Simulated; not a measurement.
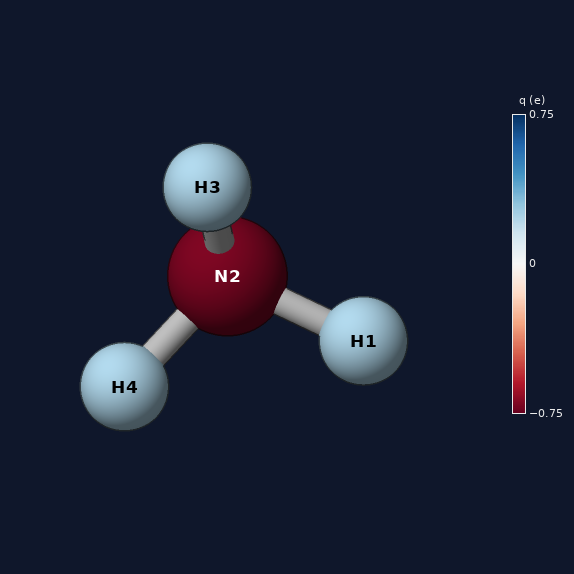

Atoms are coloured by their Mulliken charges. The computed structure is the end point of a PBE0-D4/def2-TZVP optimisation. Method: RKS PBE0-D4/def2-TZVP.

List the Mulliken charges.

```csv
atom,value (e)
H1,0.23
N2,−0.70
H3,0.23
H4,0.23
```

Mulliken values depend strongly on the basis set and can even reverse the polarity of a bond.

Timing: the PBE0-D4/def2-TZVP relaxation behind this (4 atoms in its input) took 0.8 s of wall time on 4 threads of Arm Neoverse V2. The host was shared with other jobs. The program was a development build.
